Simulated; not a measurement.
## Run report: C2H9BOSi, molecular dynamics (part 1 of 5)

C2H9BOSi, computed with UKS B3LYP-D4/6-31G.

It belongs to a series of runs on one base structure; here: dynamics from the start. Figures and captions count atoms from 1; the log counts them from 0 in places.

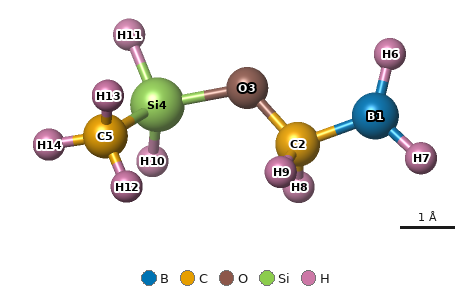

Figure 1. The input geometry (ball-and-stick view, seen at a tilt; atoms are numbered from 1 in the order of the input). Bond lengths as drawn: B–C 1.56 Å, B–H 1.19 to 1.20 Å, C–H 1.09 to 1.11 Å, C–O 1.45 Å, C–Si 1.91 Å, H–Si 1.50 to 1.51 Å and O–Si 1.74 Å.

Input
```yaml
crystal:
  periodic: [false, false, false]
  atoms:
    - { symbol: B, position_ang: [-1.011552, 2.211095, 1.450581] }
    - { symbol: C, position_ang: [-0.759218, 1.130966, 0.359711] }
    - { symbol: O, position_ang: [-0.275675, -0.1258, 0.908604] }
    - { symbol: Si, position_ang: [0.024682, -1.533353, -0.071961] }
    - { symbol: C, position_ang: [1.496368, -1.288647, -1.260316] }
    - { symbol: H, position_ang: [-0.809342, 1.998383, 2.605304] }
    - { symbol: H, position_ang: [-1.4157, 3.282502, 1.099382] }
    - { symbol: H, position_ang: [-1.696404, 0.977673, -0.214658] }
    - { symbol: H, position_ang: [-0.042918, 1.542761, -0.381087] }
    - { symbol: H, position_ang: [-1.217007, -1.860441, -0.87296] }
    - { symbol: H, position_ang: [0.305703, -2.625748, 0.912107] }
    - { symbol: H, position_ang: [1.313612, -0.472433, -1.967337] }
    - { symbol: H, position_ang: [2.409023, -1.061288, -0.700371] }
    - { symbol: H, position_ang: [1.665628, -2.20487, -1.8381] }
magnetization:
  spin_polarized: true
basis:
  gaussian: { orbitals: "6-31G" }
hamiltonian:
  xc: b3lyp
  dispersion: d4
md:
  timestep: 0.5
  n_steps: 400
  ensemble: nvt_nose_hoover
  temperature: 3000.0
  initial_velocities: maxwell_boltzmann
  seed: 469723
```

Launch command:
```bash
dft run input.yaml --threads 2 --pin off --max-ram 3072MiB --backend cpu --events-out ev --progress --plain --runs-dir out
```

Output
```
Engine: dft, aarch64-unknown-linux-gnu
Functional definition: B3LYP
  parameter a0 = 0.2
  parameter ax = 0.72
  parameter ac = 0.81
  exchange = (1 - a0 - ax)*slater_x + ax*b88_x + a0*exact_x
  correlation = (1 - ac)*vwn_rpa_c + ac*lyp_c
957 factors; integrals over basis functions are off by at most 2.3e-4 eV
mean field evaluation 1: about -12811.8657 eV, gradient 4.2e1 eV
mean field evaluation 2: about -12800.9458 eV, gradient 6.6e1 eV
mean field evaluation 4: about -12819.5870 eV, gradient 2.8e0 eV
mean field evaluation 8: about -12819.6669 eV, gradient 6.9e-2 eV
mean field evaluation 16: about -12819.6670 eV, gradient 1.5e-5 eV
mean field -12819.66695975 eV, -471.1140712884 hartree, gradient 1.5e-5 eV, S^2 0.000000; 0 other end points of the search recorded, 0 dependent functions left out
the calculation of the forces begins
reference -12819.66723366 eV, -471.1140813545 hartree; 24, 24 occupied and 43, 43 virtual orbitals, 957 factors
md step     0: t =     0.00 fs  T =  3000.0 K  F+E_penalty+E_count = -12820.07334475 eV  E_kin = 4.653360 eV  conserved = -12815.41998479 eV  (27 SCF iters)
these checks for a lower state are left out or cut short: starts, cluster_reference, orbital_swaps, neighbouring_geometries, increment
957 factors; integrals over basis functions are off by at most 2.4e-4 eV
mean field -12819.57195189 eV, -471.1105798141 hartree, gradient 1.8e-5 eV, S^2 0.000000; 0 other end points of the search recorded, 0 dependent functions left out
the calculation of the forces begins
reference -12819.57222602 eV, -471.1105898880 hartree; 24, 24 occupied and 43, 43 virtual orbitals, 957 factors
md step     1: t =     0.50 fs  T =  2941.2 K  F+E_penalty+E_count = -12819.97888399 eV  E_kin = 4.562209 eV  conserved = -12815.41667506 eV  (29 SCF iters, 5 dispersion substeps)
[... from here on the SCF iterations and repeated set-up lines of each step are left out, up to the last step ...]
md step     2: t =     1.00 fs  T =  2784.7 K  F+E_penalty+E_count = -12819.73229046 eV  E_kin = 4.319372 eV  conserved = -12815.41292519 eV  (30 SCF iters, 5 dispersion substeps)
md step     3: t =     1.50 fs  T =  2564.7 K  F+E_penalty+E_count = -12819.38767087 eV  E_kin = 3.978146 eV  conserved = -12815.40955133 eV  (30 SCF iters, 5 dispersion substeps)
md step     4: t =     2.00 fs  T =  2314.1 K  F+E_penalty+E_count = -12818.99623367 eV  E_kin = 3.589492 eV  conserved = -12815.40681493 eV  (30 SCF iters, 5 dispersion substeps)
md step     5: t =     2.50 fs  T =  2060.3 K  F+E_penalty+E_count = -12818.60027113 eV  E_kin = 3.195698 eV  conserved = -12815.40472590 eV  (31 SCF iters, 5 dispersion substeps)
md step     6: t =     3.00 fs  T =  1823.9 K  F+E_penalty+E_count = -12818.23199383 eV  E_kin = 2.829045 eV  conserved = -12815.40321950 eV  (32 SCF iters, 5 dispersion substeps)
md step     7: t =     3.50 fs  T =  1620.2 K  F+E_penalty+E_count = -12817.91493305 eV  E_kin = 2.513118 eV  conserved = -12815.40224232 eV  (30 SCF iters, 5 dispersion substeps)
md step     8: t =     4.00 fs  T =  1459.3 K  F+E_penalty+E_count = -12817.66460739 eV  E_kin = 2.263481 eV  conserved = -12815.40174850 eV  (32 SCF iters, 5 dispersion substeps)
md step     9: t =     4.50 fs  T =  1346.1 K  F+E_penalty+E_count = -12817.48886485 eV  E_kin = 2.088012 eV  conserved = -12815.40170875 eV  (31 SCF iters, 5 dispersion substeps)
md step    10: t =     5.00 fs  T =  1281.2 K  F+E_penalty+E_count = -12817.38835547 eV  E_kin = 1.987363 eV  conserved = -12815.40212335 eV  (32 SCF iters, 5 dispersion substeps)
md step    11: t =     5.50 fs  T =  1260.6 K  F+E_penalty+E_count = -12817.35682625 eV  E_kin = 1.955273 eV  conserved = -12815.40300616 eV  (30 SCF iters, 5 dispersion substeps)
md step    12: t =     6.00 fs  T =  1275.7 K  F+E_penalty+E_count = -12817.38136468 eV  E_kin = 1.978820 eV  conserved = -12815.40437578 eV  (30 SCF iters, 5 dispersion substeps)
md step    13: t =     6.50 fs  T =  1313.8 K  F+E_penalty+E_count = -12817.44189450 eV  E_kin = 2.037938 eV  conserved = -12815.40623257 eV  (30 SCF iters, 5 dispersion substeps)
md step    14: t =     7.00 fs  T =  1357.3 K  F+E_penalty+E_count = -12817.51099001 eV  E_kin = 2.105299 eV  conserved = -12815.40848421 eV  (30 SCF iters, 5 dispersion substeps)
md step    15: t =     7.50 fs  T =  1385.5 K  F+E_penalty+E_count = -12817.55653543 eV  E_kin = 2.149021 eV  conserved = -12815.41089712 eV  (31 SCF iters, 5 dispersion substeps)
md step    16: t =     8.00 fs  T =  1378.3 K  F+E_penalty+E_count = -12817.54684602 eV  E_kin = 2.137931 eV  conserved = -12815.41294931 eV  (31 SCF iters, 5 dispersion substeps)
md step    17: t =     8.50 fs  T =  1322.4 K  F+E_penalty+E_count = -12817.45994892 eV  E_kin = 2.051223 eV  conserved = -12815.41345366 eV  (29 SCF iters, 5 dispersion substeps)
md step    18: t =     9.00 fs  T =  1223.1 K  F+E_penalty+E_count = -12817.30213769 eV  E_kin = 1.897117 eV  conserved = -12815.41045765 eV  (31 SCF iters, 5 dispersion substeps)
md step    19: t =     9.50 fs  T =  1119.8 K  F+E_penalty+E_count = -12817.13403929 eV  E_kin = 1.736881 eV  conserved = -12815.40330154 eV  (31 SCF iters, 5 dispersion substeps)
md step    20: t =    10.00 fs  T =  1084.3 K  F+E_penalty+E_count = -12817.07171895 eV  E_kin = 1.681905 eV  conserved = -12815.39667592 eV  (31 SCF iters, 5 dispersion substeps)
md step    21: t =    10.50 fs  T =  1175.0 K  F+E_penalty+E_count = -12817.21322106 eV  E_kin = 1.822637 eV  conserved = -12815.39823995 eV  (31 SCF iters, 5 dispersion substeps)
md step    22: t =    11.00 fs  T =  1376.5 K  F+E_penalty+E_count = -12817.53413888 eV  E_kin = 2.135152 eV  conserved = -12815.40760014 eV  (30 SCF iters, 5 dispersion substeps)
md step    23: t =    11.50 fs  T =  1603.7 K  F+E_penalty+E_count = -12817.89403759 eV  E_kin = 2.487603 eV  conserved = -12815.41622824 eV  (30 SCF iters, 5 dispersion substeps)
md step    24: t =    12.00 fs  T =  1770.4 K  F+E_penalty+E_count = -12818.15387154 eV  E_kin = 2.746093 eV  conserved = -12815.41897024 eV  (30 SCF iters, 5 dispersion substeps)
md step    25: t =    12.50 fs  T =  1838.5 K  F+E_penalty+E_count = -12818.25596511 eV  E_kin = 2.851759 eV  conserved = -12815.41695077 eV  (30 SCF iters, 5 dispersion substeps)
md step    26: t =    13.00 fs  T =  1816.6 K  F+E_penalty+E_count = -12818.21643516 eV  E_kin = 2.817754 eV  conserved = -12815.41305527 eV  (30 SCF iters, 5 dispersion substeps)
md step    27: t =    13.50 fs  T =  1735.7 K  F+E_penalty+E_count = -12818.08550089 eV  E_kin = 2.692314 eV  conserved = -12815.40920035 eV  (30 SCF iters, 5 dispersion substeps)
md step    28: t =    14.00 fs  T =  1630.5 K  F+E_penalty+E_count = -12817.91768386 eV  E_kin = 2.529104 eV  conserved = -12815.40620241 eV  (30 SCF iters, 5 dispersion substeps)
md step    29: t =    14.50 fs  T =  1529.5 K  F+E_penalty+E_count = -12817.75747661 eV  E_kin = 2.372397 eV  conserved = -12815.40426983 eV  (30 SCF iters, 5 dispersion substeps)
md step    30: t =    15.00 fs  T =  1451.5 K  F+E_penalty+E_count = -12817.63407954 eV  E_kin = 2.251487 eV  conserved = -12815.40331887 eV  (32 SCF iters, 5 dispersion substeps)
md step    31: t =    15.50 fs  T =  1405.8 K  F+E_penalty+E_count = -12817.56148891 eV  E_kin = 2.180599 eV  conserved = -12815.40314720 eV  (32 SCF iters, 5 dispersion substeps)
md step    32: t =    16.00 fs  T =  1394.0 K  F+E_penalty+E_count = -12817.54205661 eV  E_kin = 2.162325 eV  conserved = -12815.40354818 eV  (32 SCF iters, 5 dispersion substeps)
md step    33: t =    16.50 fs  T =  1412.4 K  F+E_penalty+E_count = -12817.56971923 eV  E_kin = 2.190841 eV  conserved = -12815.40431686 eV  (32 SCF iters, 5 dispersion substeps)
md step    34: t =    17.00 fs  T =  1453.6 K  F+E_penalty+E_count = -12817.63287478 eV  E_kin = 2.254773 eV  conserved = -12815.40525734 eV  (33 SCF iters, 5 dispersion substeps)
md step    35: t =    17.50 fs  T =  1508.9 K  F+E_penalty+E_count = -12817.71757429 eV  E_kin = 2.340408 eV  conserved = -12815.40615696 eV  (32 SCF iters, 5 dispersion substeps)
md step    36: t =    18.00 fs  T =  1570.0 K  F+E_penalty+E_count = -12817.81109357 eV  E_kin = 2.435284 eV  conserved = -12815.40676869 eV  (30 SCF iters, 5 dispersion substeps)
md step    37: t =    18.50 fs  T =  1632.4 K  F+E_penalty+E_count = -12817.90592255 eV  E_kin = 2.532097 eV  conserved = -12815.40689267 eV  (32 SCF iters, 5 dispersion substeps)
md step    38: t =    19.00 fs  T =  1696.4 K  F+E_penalty+E_count = -12818.00260254 eV  E_kin = 2.631313 eV  conserved = -12815.40660862 eV  (31 SCF iters, 5 dispersion substeps)
md step    39: t =    19.50 fs  T =  1765.6 K  F+E_penalty+E_count = -12818.10742163 eV  E_kin = 2.738631 eV  conserved = -12815.40651161 eV  (30 SCF iters, 5 dispersion substeps)
md step    40: t =    20.00 fs  T =  1841.1 K  F+E_penalty+E_count = -12818.22302365 eV  E_kin = 2.855740 eV  conserved = -12815.40756739 eV  (30 SCF iters, 5 dispersion substeps)
md step    41: t =    20.50 fs  T =  1913.3 K  F+E_penalty+E_count = -12818.33521065 eV  E_kin = 2.967823 eV  conserved = -12815.41039815 eV  (30 SCF iters, 5 dispersion substeps)
md step    42: t =    21.00 fs  T =  1958.0 K  F+E_penalty+E_count = -12818.40555123 eV  E_kin = 3.037158 eV  conserved = -12815.41427197 eV  (30 SCF iters, 5 dispersion substeps)
md step    43: t =    21.50 fs  T =  1944.5 K  F+E_penalty+E_count = -12818.38396677 eV  E_kin = 3.016130 eV  conserved = -12815.41666216 eV  (30 SCF iters, 5 dispersion substeps)
md step    44: t =    22.00 fs  T =  1859.2 K  F+E_penalty+E_count = -12818.24651389 eV  E_kin = 2.883869 eV  conserved = -12815.41439809 eV  (30 SCF iters, 5 dispersion substeps)
md step    45: t =    22.50 fs  T =  1731.7 K  F+E_penalty+E_count = -12818.03863607 eV  E_kin = 2.686052 eV  conserved = -12815.40715559 eV  (31 SCF iters, 5 dispersion substeps)
md step    46: t =    23.00 fs  T =  1631.0 K  F+E_penalty+E_count = -12817.87307485 eV  E_kin = 2.529817 eV  conserved = -12815.40052744 eV  (31 SCF iters, 5 dispersion substeps)
md step    47: t =    23.50 fs  T =  1615.5 K  F+E_penalty+E_count = -12817.84712427 eV  E_kin = 2.505892 eV  conserved = -12815.40116672 eV  (33 SCF iters, 5 dispersion substeps)
md step    48: t =    24.00 fs  T =  1680.3 K  F+E_penalty+E_count = -12817.95141359 eV  E_kin = 2.606412 eV  conserved = -12815.40770261 eV  (31 SCF iters, 5 dispersion substeps)
md step    49: t =    24.50 fs  T =  1766.3 K  F+E_penalty+E_count = -12818.08734451 eV  E_kin = 2.739698 eV  conserved = -12815.41330266 eV  (31 SCF iters, 5 dispersion substeps)
md step    50: t =    25.00 fs  T =  1815.5 K  F+E_penalty+E_count = -12818.16187757 eV  E_kin = 2.816083 eV  conserved = -12815.41458200 eV  (32 SCF iters, 5 dispersion substeps)
md step    51: t =    25.50 fs  T =  1806.0 K  F+E_penalty+E_count = -12818.14192378 eV  E_kin = 2.801247 eV  conserved = -12815.41268970 eV  (32 SCF iters, 5 dispersion substeps)
md step    52: t =    26.00 fs  T =  1746.8 K  F+E_penalty+E_count = -12818.04407316 eV  E_kin = 2.709476 eV  conserved = -12815.40983195 eV  (32 SCF iters, 5 dispersion substeps)
md step    53: t =    26.50 fs  T =  1660.0 K  F+E_penalty+E_count = -12817.90392987 eV  E_kin = 2.574906 eV  conserved = -12815.40740804 eV  (31 SCF iters, 5 dispersion substeps)
md step    54: t =    27.00 fs  T =  1566.5 K  F+E_penalty+E_count = -12817.75429157 eV  E_kin = 2.429777 eV  conserved = -12815.40593997 eV  (31 SCF iters, 5 dispersion substeps)
md step    55: t =    27.50 fs  T =  1479.4 K  F+E_penalty+E_count = -12817.61575864 eV  E_kin = 2.294693 eV  conserved = -12815.40542167 eV  (33 SCF iters, 5 dispersion substeps)
md step    56: t =    28.00 fs  T =  1403.4 K  F+E_penalty+E_count = -12817.49527696 eV  E_kin = 2.176891 eV  conserved = -12815.40557563 eV  (30 SCF iters, 5 dispersion substeps)
md step    57: t =    28.50 fs  T =  1336.9 K  F+E_penalty+E_count = -12817.38967981 eV  E_kin = 2.073619 eV  conserved = -12815.40600384 eV  (31 SCF iters, 5 dispersion substeps)
md step    58: t =    29.00 fs  T =  1275.5 K  F+E_penalty+E_count = -12817.29215351 eV  E_kin = 1.978500 eV  conserved = -12815.40628038 eV  (32 SCF iters, 5 dispersion substeps)
md step    59: t =    29.50 fs  T =  1217.3 K  F+E_penalty+E_count = -12817.19893646 eV  E_kin = 1.888163 eV  conserved = -12815.40601982 eV  (32 SCF iters, 5 dispersion substeps)
md step    60: t =    30.00 fs  T =  1165.5 K  F+E_penalty+E_count = -12817.11503030 eV  E_kin = 1.807801 eV  conserved = -12815.40503799 eV  (32 SCF iters, 5 dispersion substeps)
md step    61: t =    30.50 fs  T =  1130.4 K  F+E_penalty+E_count = -12817.05658984 eV  E_kin = 1.753374 eV  conserved = -12815.40355052 eV  (32 SCF iters, 5 dispersion substeps)
md step    62: t =    31.00 fs  T =  1126.9 K  F+E_penalty+E_count = -12817.04728689 eV  E_kin = 1.747930 eV  conserved = -12815.40223314 eV  (29 SCF iters, 5 dispersion substeps)
md step    63: t =    31.50 fs  T =  1168.0 K  F+E_penalty+E_count = -12817.10819240 eV  E_kin = 1.811761 eV  conserved = -12815.40195014 eV  (29 SCF iters, 5 dispersion substeps)
md step    64: t =    32.00 fs  T =  1257.1 K  F+E_penalty+E_count = -12817.24475579 eV  E_kin = 1.949864 eV  conserved = -12815.40326306 eV  (29 SCF iters, 5 dispersion substeps)
md step    65: t =    32.50 fs  T =  1381.5 K  F+E_penalty+E_count = -12817.43747187 eV  E_kin = 2.142913 eV  conserved = -12815.40609884 eV  (29 SCF iters, 5 dispersion substeps)
md step    66: t =    33.00 fs  T =  1513.9 K  F+E_penalty+E_count = -12817.64303628 eV  E_kin = 2.348235 eV  conserved = -12815.40988217 eV  (29 SCF iters, 5 dispersion substeps)
md step    67: t =    33.50 fs  T =  1617.9 K  F+E_penalty+E_count = -12817.80451424 eV  E_kin = 2.509583 eV  conserved = -12815.41390675 eV  (29 SCF iters, 5 dispersion substeps)
md step    68: t =    34.00 fs  T =  1656.6 K  F+E_penalty+E_count = -12817.86382944 eV  E_kin = 2.569643 eV  conserved = -12815.41729787 eV  (29 SCF iters, 5 dispersion substeps)
md step    69: t =    34.50 fs  T =  1602.7 K  F+E_penalty+E_count = -12817.77709950 eV  E_kin = 2.485924 eV  conserved = -12815.41846616 eV  (29 SCF iters, 5 dispersion substeps)
md step    70: t =    35.00 fs  T =  1454.5 K  F+E_penalty+E_count = -12817.53980148 eV  E_kin = 2.256059 eV  conserved = -12815.41501255 eV  (29 SCF iters, 5 dispersion substeps)
md step    71: t =    35.50 fs  T =  1255.8 K  F+E_penalty+E_count = -12817.21929125 eV  E_kin = 1.947899 eV  conserved = -12815.40624846 eV  (29 SCF iters, 5 dispersion substeps)
md step    72: t =    36.00 fs  T =  1093.6 K  F+E_penalty+E_count = -12816.95585443 eV  E_kin = 1.696317 eV  conserved = -12815.39755930 eV  (31 SCF iters, 5 dispersion substeps)
md step    73: t =    36.50 fs  T =  1046.4 K  F+E_penalty+E_count = -12816.87942213 eV  E_kin = 1.623123 eV  conserved = -12815.39726108 eV  (31 SCF iters, 5 dispersion substeps)
md step    74: t =    37.00 fs  T =  1118.2 K  F+E_penalty+E_count = -12816.99547389 eV  E_kin = 1.734494 eV  conserved = -12815.40497483 eV  (30 SCF iters, 5 dispersion substeps)
md step    75: t =    37.50 fs  T =  1240.9 K  F+E_penalty+E_count = -12817.18964485 eV  E_kin = 1.924734 eV  conserved = -12815.41227305 eV  (29 SCF iters, 5 dispersion substeps)
md step    76: t =    38.00 fs  T =  1340.9 K  F+E_penalty+E_count = -12817.34316028 eV  E_kin = 2.079841 eV  conserved = -12815.41442908 eV  (28 SCF iters, 5 dispersion substeps)
md step    77: t =    38.50 fs  T =  1385.7 K  F+E_penalty+E_count = -12817.40707770 eV  E_kin = 2.149380 eV  conserved = -12815.41282881 eV  (32 SCF iters, 5 dispersion substeps)
md step    78: t =    39.00 fs  T =  1379.6 K  F+E_penalty+E_count = -12817.39090994 eV  E_kin = 2.139878 eV  conserved = -12815.41030351 eV  (32 SCF iters, 5 dispersion substeps)
md step    79: t =    39.50 fs  T =  1340.1 K  F+E_penalty+E_count = -12817.32372667 eV  E_kin = 2.078702 eV  conserved = -12815.40843110 eV  (31 SCF iters, 5 dispersion substeps)
md step    80: t =    40.00 fs  T =  1282.7 K  F+E_penalty+E_count = -12817.22964924 eV  E_kin = 1.989689 eV  conserved = -12815.40741567 eV  (31 SCF iters, 5 dispersion substeps)
md step    81: t =    40.50 fs  T =  1217.1 K  F+E_penalty+E_count = -12817.12313289 eV  E_kin = 1.887793 eV  conserved = -12815.40671425 eV  (31 SCF iters, 5 dispersion substeps)
md step    82: t =    41.00 fs  T =  1150.7 K  F+E_penalty+E_count = -12817.01541447 eV  E_kin = 1.784871 eV  conserved = -12815.40568879 eV  (31 SCF iters, 5 dispersion substeps)
md step    83: t =    41.50 fs  T =  1094.0 K  F+E_penalty+E_count = -12816.92230862 eV  E_kin = 1.696995 eV  conserved = -12815.40409273 eV  (33 SCF iters, 5 dispersion substeps)
md step    84: t =    42.00 fs  T =  1062.1 K  F+E_penalty+E_count = -12816.86734606 eV  E_kin = 1.647378 eV  conserved = -12815.40229384 eV  (33 SCF iters, 5 dispersion substeps)
md step    85: t =    42.50 fs  T =  1071.4 K  F+E_penalty+E_count = -12816.87697898 eV  E_kin = 1.661801 eV  conserved = -12815.40107125 eV  (33 SCF iters, 5 dispersion substeps)
md step    86: t =    43.00 fs  T =  1133.2 K  F+E_penalty+E_count = -12816.96920119 eV  E_kin = 1.757754 eV  conserved = -12815.40108628 eV  (32 SCF iters, 5 dispersion substeps)
md step    87: t =    43.50 fs  T =  1247.4 K  F+E_penalty+E_count = -12817.14355183 eV  E_kin = 1.934851 eV  conserved = -12815.40244675 eV  (32 SCF iters, 5 dispersion substeps)
md step    88: t =    44.00 fs  T =  1401.1 K  F+E_penalty+E_count = -12817.37950479 eV  E_kin = 2.173220 eV  conserved = -12815.40466516 eV  (32 SCF iters, 5 dispersion substeps)
md step    89: t =    44.50 fs  T =  1573.4 K  F+E_penalty+E_count = -12817.64382993 eV  E_kin = 2.440469 eV  conserved = -12815.40701303 eV  (32 SCF iters, 5 dispersion substeps)
md step    90: t =    45.00 fs  T =  1741.9 K  F+E_penalty+E_count = -12817.90129381 eV  E_kin = 2.701874 eV  conserved = -12815.40901484 eV  (31 SCF iters, 5 dispersion substeps)
md step    91: t =    45.50 fs  T =  1886.8 K  F+E_penalty+E_count = -12818.12119160 eV  E_kin = 2.926634 eV  conserved = -12815.41072346 eV  (31 SCF iters, 5 dispersion substeps)
md step    92: t =    46.00 fs  T =  1990.7 K  F+E_penalty+E_count = -12818.27714851 eV  E_kin = 3.087813 eV  conserved = -12815.41258570 eV  (31 SCF iters, 5 dispersion substeps)
md step    93: t =    46.50 fs  T =  2036.0 K  F+E_penalty+E_count = -12818.34240548 eV  E_kin = 3.158111 eV  conserved = -12815.41496177 eV  (31 SCF iters, 5 dispersion substeps)
md step    94: t =    47.00 fs  T =  2003.5 K  F+E_penalty+E_count = -12818.28680775 eV  E_kin = 3.107710 eV  conserved = -12815.41726437 eV  (29 SCF iters, 5 dispersion substeps)
md step    95: t =    47.50 fs  T =  1880.3 K  F+E_penalty+E_count = -12818.08816172 eV  E_kin = 2.916571 eV  conserved = -12815.41702510 eV  (32 SCF iters, 5 dispersion substeps)
md step    96: t =    48.00 fs  T =  1683.2 K  F+E_penalty+E_count = -12817.76939658 eV  E_kin = 2.610832 eV  conserved = -12815.41072476 eV  (31 SCF iters, 5 dispersion substeps)
md step    97: t =    48.50 fs  T =  1484.0 K  F+E_penalty+E_count = -12817.44304240 eV  E_kin = 2.301909 eV  conserved = -12815.39933143 eV  (31 SCF iters, 5 dispersion substeps)
md step    98: t =    49.00 fs  T =  1389.4 K  F+E_penalty+E_count = -12817.28420973 eV  E_kin = 2.155052 eV  conserved = -12815.39289347 eV  (32 SCF iters, 5 dispersion substeps)
md step    99: t =    49.50 fs  T =  1454.7 K  F+E_penalty+E_count = -12817.38631890 eV  E_kin = 2.256475 eV  conserved = -12815.39912605 eV  (31 SCF iters, 5 dispersion substeps)
md step   100: t =    50.00 fs  T =  1626.7 K  F+E_penalty+E_count = -12817.65864813 eV  E_kin = 2.523201 eV  conserved = -12815.41080353 eV  (31 SCF iters, 5 dispersion substeps)
md step   101: t =    50.50 fs  T =  1796.2 K  F+E_penalty+E_count = -12817.92173099 eV  E_kin = 2.786188 eV  conserved = -12815.41771408 eV  (32 SCF iters, 5 dispersion substeps)
md step   102: t =    51.00 fs  T =  1885.9 K  F+E_penalty+E_count = -12818.05402632 eV  E_kin = 2.925279 eV  conserved = -12815.41831207 eV  (31 SCF iters, 5 dispersion substeps)
md step   103: t =    51.50 fs  T =  1875.8 K  F+E_penalty+E_count = -12818.02791505 eV  E_kin = 2.909528 eV  conserved = -12815.41556535 eV  (29 SCF iters, 5 dispersion substeps)
```

The B3LYP-D4/6-31G dynamics run behind this (14 atoms in its input) took 37 min of wall time on 2 threads of Arm Neoverse N1, with a peak memory of 0.21 GiB. The host was shared with other jobs. The program was a development build.
